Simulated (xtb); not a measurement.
**C₂H₉NSi₂: geometry relaxation (part 1 of 3)**

- system: C₂H₉NSi₂
- method: GFN2-xTB (xtb 6.7.1)

The geometry comes from this level: GFN2-xTB.

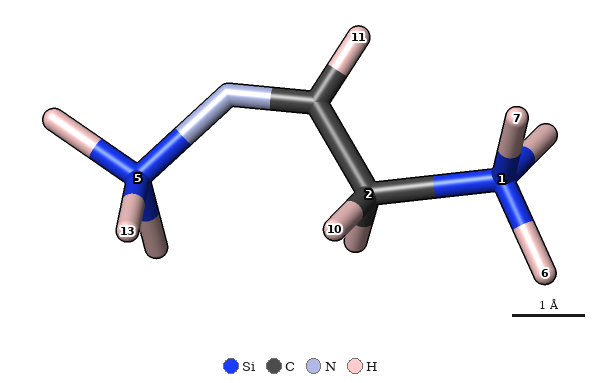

**Figure 1.** The starting structure (stick view, seen at a tilt; atoms are numbered from 1 in the order of the input). Bond lengths as drawn: C–C 1.50 Å, C–H 1.09 Å, C–N 1.25 Å, C–Si 1.90 Å, H–Si 1.46 to 1.47 Å and N–Si 1.73 Å.

The input (struc.xyz):
```
14

Si    -2.05851     0.89293     1.16087
C     -0.49823     0.49519     0.15200
C      0.05122    -0.88114     0.36154
N      1.06490    -1.36976    -0.18666
Si     2.18020    -0.71972    -1.33134
H     -2.47817     2.26388     0.86917
H     -1.75449     0.75616     2.58654
H     -3.12064    -0.04422     0.79040
H     -0.68291     0.61194    -0.91989
H      0.30507     1.20337     0.37542
H     -0.48914    -1.51999     1.06470
H      1.50636    -0.33449    -2.57600
H      2.86094     0.46530    -0.79865
H      3.11339    -1.81946    -1.54810
```

Machine: 1 thread of Intel Xeon (Sapphire Rapids), 16 GiB of memory available, shared host.

Command:
```bash
xtb --gfn 2 --ohess vtight --parallel 1 -- struc.xyz > run.log 2> xtb.err
```

The program's output:
```
* xtb version 6.7.1
   ID    Z sym.   atoms
    1   14 Si     1, 5
    2    6 C      2, 3
    3    7 N      4
    4    1 H      6-14

           -------------------------------------------------
          |                Calculation Setup                |
           -------------------------------------------------

          program call               : xtb --gfn 2 --ohess vtight --parallel 1 -- struc.xyz
          coordinate file            : struc.xyz
          omp threads                :                     1

           -------------------------------------------------
          |                 G F N 2 - x T B                 |
           -------------------------------------------------

      * Hamiltonian:
        H0-scaling (s, p, d)           1.850000    2.230000    2.230000
        zeta-weighting                 0.500000
      * Dispersion:
        s8                             2.700000
        a1                             0.520000
        a2                             5.000000
        s9                             5.000000
      * Repulsion:
        kExp                           1.500000    1.000000
        rExp                           1.000000
      * Coulomb:
        alpha                          2.000000
        third order                    shell-resolved
        anisotropic                    true
        a3                             3.000000
        a5                             4.000000
        cn-shift                       1.200000
        cn-exp                         4.000000
        max-rad                        5.000000

          ...................................................
          :                      SETUP                      :
          :.................................................:
          :  # basis functions                  41          :
          :  # atomic orbitals                  39          :
          :  # shells                           21          :
          :  # electrons                        30          :
          :  max. iterations                   250          :
          :  Hamiltonian                  GFN2-xTB          :
          :  restarted?                      false          :
          :  GBSA solvation                  false          :
          :  PC potential                    false          :
          :  electronic temp.          300.0000000     K    :
          :  accuracy                    1.0000000          :
          :  -> integral cutoff          0.2500000E+02      :
          :  -> integral neglect         0.1000000E-07      :
          :  -> SCF convergence          0.1000000E-05 Eh   :
          :  -> wf. convergence          0.1000000E-03 e    :
          :  Broyden damping             0.4000000          :
          :  net charge                          0          :
          :  unpaired electrons                  0          :
          ...................................................

 iter      E             dE          RMSdq      gap      omega  full diag
   1    -15.3273731 -0.153274E+02  0.570E+00    3.32       0.0  T
   2    -15.4346029 -0.107230E+00  0.261E+00    2.98       1.0  T
   3    -15.4381656 -0.356271E-02  0.202E+00    2.91       1.0  T
   4    -15.4396950 -0.152940E-02  0.121E+00    2.85       1.0  T
   5    -15.4396489  0.460969E-04  0.418E-01    2.78       1.0  T
   6    -15.4399330 -0.284093E-03  0.162E-01    2.81       1.0  T
   7    -15.4399674 -0.343442E-04  0.772E-02    2.78       1.0  T
   8    -15.4399821 -0.147477E-04  0.277E-02    2.79       1.0  T
   9    -15.4399837 -0.153844E-05  0.536E-03    2.79       5.0  T
  10    -15.4399837 -0.389189E-07  0.305E-03    2.79       8.8  T
  11    -15.4399837 -0.194480E-08  0.951E-04    2.79      28.1  T
  12    -15.4399837 -0.163759E-08  0.334E-04    2.79      80.0  T

   *** convergence criteria satisfied after 12 iterations ***

         #    Occupation            Energy/Eh            Energy/eV
      -------------------------------------------------------------
         1        2.0000           -0.7321187             -19.9220
       ...           ...                  ...                  ...
         9        2.0000           -0.4510660             -12.2741
        10        2.0000           -0.4368161             -11.8864
        11        2.0000           -0.4343811             -11.8201
        12        2.0000           -0.4161356             -11.3236
        13        2.0000           -0.4149137             -11.2904
        14        2.0000           -0.4125993             -11.2274
        15        2.0000           -0.3596276              -9.7860 (HOMO)
        16                         -0.2569540              -6.9921 (LUMO)
        17                         -0.1873470              -5.0980
        18                         -0.1826132              -4.9692
        19                         -0.1815974              -4.9415
        20                         -0.1585796              -4.3152
       ...                                ...                  ...
        39                          0.7227289              19.6665
      -------------------------------------------------------------
                  HL-Gap            0.1026737 Eh            2.7939 eV
             Fermi-level           -0.3082908 Eh           -8.3890 eV

 SCC (total)                   0 d,  0 h,  0 min,  0.008 sec
 SCC setup                      ...        0 min,  0.000 sec (  1.187%)
 Dispersion                     ...        0 min,  0.000 sec (  0.623%)
 classical contributions        ...        0 min,  0.000 sec (  0.278%)
 integral evaluation            ...        0 min,  0.001 sec ( 16.635%)
 iterations                     ...        0 min,  0.004 sec ( 48.311%)
 molecular gradient             ...        0 min,  0.002 sec ( 31.835%)
 printout                       ...        0 min,  0.000 sec (  1.001%)

         :::::::::::::::::::::::::::::::::::::::::::::::::::::
         ::                     SUMMARY                     ::
         :::::::::::::::::::::::::::::::::::::::::::::::::::::
         :: total energy             -15.243154601044 Eh    ::
         :: gradient norm              0.000300924664 Eh/a0 ::
         :: HOMO-LUMO gap              2.793892897590 eV    ::
         ::.................................................::
         :: SCC energy               -15.439984421383 Eh    ::
         :: -> isotropic ES            0.033499320316 Eh    ::
         :: -> anisotropic ES          0.007105592290 Eh    ::
         :: -> anisotropic XC          0.012962729273 Eh    ::
         :: -> dispersion             -0.009573320564 Eh    ::
         :: repulsion energy           0.196829820339 Eh    ::
         :: add. restraining           0.000000000000 Eh    ::
         :: total charge              -0.000000000000 e     ::
         :::::::::::::::::::::::::::::::::::::::::::::::::::::

      -----------------------------------------------------------
     |                   =====================                   |
     |                        A N C O P T                        |
     |                   =====================                   |
     |               Approximate Normal Coordinate               |
     |                Rational Function Optimizer                |
      -----------------------------------------------------------
      -----------------------------------------------------------
     |                   =====================                   |
     |                        A N C O P T                        |
     |                   =====================                   |
     |               Approximate Normal Coordinate               |
     |                Rational Function Optimizer                |
      -----------------------------------------------------------

          ...................................................
          :                      SETUP                      :
          :.................................................:
          :   optimization level         verytight          :
          :   max. optcycles                   280          :
          :   ANC micro-cycles                  20          :
          :   degrees of freedom                36          :
          :.................................................:
          :   RF solver                   davidson          :
          :   write xtbopt.log                true          :
          :   linear?                        false          :
          :   energy convergence         0.1000000E-06 Eh   :
          :   grad. convergence          0.2000000E-03 Eh/α :
          :   maxmium RF displ.          1.0000000          :
          :   Hlow (freq-cutoff)         0.1000000E-01      :
          :   Hmax (freq-cutoff)         5.0000000          :
          :   S6 in model hess.         20.0000000          :
          ...................................................

generating ANC from exact Hessian ...
Using Lindh-Hessian (1995)
 Shifting diagonal of input Hessian by    9.3089202769717095E-003
 Lowest  eigenvalues of input Hessian
    0.000000    0.000000    0.000000    0.000000    0.000000    0.000000
    0.010000    0.010799    0.011969    0.012341    0.016721    0.021201
    0.023682    0.025411    0.028481    0.031114    0.033664    0.035211
 Highest eigenvalues
    0.767755    0.956180    1.032744    1.061685    1.422916    2.139104

........................................................................
.............................. CYCLE    1 ..............................
........................................................................

 iter      E             dE          RMSdq      gap      omega  full diag
   1    -15.4399837 -0.154400E+02  0.681E-05    2.79       0.0  T
   2    -15.4399837 -0.691003E-11  0.303E-05    2.79     881.7  T
   3    -15.4399837 -0.643041E-12  0.268E-05    2.79     996.7  T
     SCC iter.                  ...        0 min,  0.001 sec
     gradient                   ...        0 min,  0.002 sec
 * total energy  :   -15.2431546 Eh     change       -0.7476153E-10 Eh
   gradient norm :     0.0003010 Eh/α   predicted     0.0000000E+00 (-100.00%)
   displ. norm   :     0.0073352 α      lambda       -0.5771346E-06
   maximum displ.:     0.0057367 α      in ANC's #3, #14, #4, ...

........................................................................
.............................. CYCLE    2 ..............................
........................................................................

 iter      E             dE          RMSdq      gap      omega  full diag
   1    -15.4400180 -0.154400E+02  0.101E-02    2.79       0.0  T
   2    -15.4400180 -0.734701E-08  0.674E-03    2.79       4.0  T
   3    -15.4400180  0.153934E-07  0.163E-03    2.79      16.4  T
   4    -15.4400181 -0.189050E-07  0.648E-04    2.79      41.2  T
   5    -15.4400181 -0.719828E-09  0.293E-04    2.79      91.2  T
     SCC iter.                  ...        0 min,  0.002 sec
     gradient                   ...        0 min,  0.002 sec
 * total energy  :   -15.2431550 Eh     change       -0.3977365E-06 Eh
   gradient norm :     0.0001644 Eh/α   predicted    -0.2886991E-06 ( -27.41%)
   displ. norm   :     0.0052081 α      lambda       -0.1905053E-06
   maximum displ.:     0.0046426 α      in ANC's #3, #1, #4, ...

........................................................................
.............................. CYCLE    3 ..............................
........................................................................

 iter      E             dE          RMSdq      gap      omega  full diag
   1    -15.4400285 -0.154400E+02  0.367E-03    2.79       0.0  T
   2    -15.4400285 -0.805953E-09  0.245E-03    2.79      10.9  T
   3    -15.4400285 -0.295280E-09  0.410E-04    2.79      65.2  T
   4    -15.4400285 -0.126615E-09  0.219E-04    2.79     122.2  T
     SCC iter.                  ...        0 min,  0.001 sec
     gradient                   ...        0 min,  0.002 sec
 * total energy  :   -15.2431552 Eh     change       -0.2079989E-06 Eh
   gradient norm :     0.0000914 Eh/α   predicted    -0.9711113E-07 ( -53.31%)
   displ. norm   :     0.0067152 α      lambda       -0.1628300E-06
   maximum displ.:     0.0052999 α      in ANC's #3, #1, #4, ...

........................................................................
.............................. CYCLE    4 ..............................
........................................................................

 iter      E             dE          RMSdq      gap      omega  full diag
   1    -15.4400379 -0.154400E+02  0.475E-03    2.79       0.0  T
   2    -15.4400379 -0.182728E-08  0.320E-03    2.79       8.3  T
   3    -15.4400379  0.249194E-09  0.669E-04    2.79      40.0  T
   4    -15.4400379 -0.671115E-09  0.373E-04    2.79      71.6  T
     SCC iter.                  ...        0 min,  0.001 sec
     gradient                   ...        0 min,  0.002 sec
 * total energy  :   -15.2431554 Eh     change       -0.1504957E-06 Eh
   gradient norm :     0.0000853 Eh/α   predicted    -0.8030293E-07 ( -46.64%)
   displ. norm   :     0.0064344 α      lambda       -0.9456609E-07
   maximum displ.:     0.0045915 α      in ANC's #3, #1, #5, ...
```

The xtb run behind this (14 atoms in its input) took 0.56 s on one thread of Intel Xeon Platinum 8488C (Sapphire Rapids). The machine was shared with other jobs.
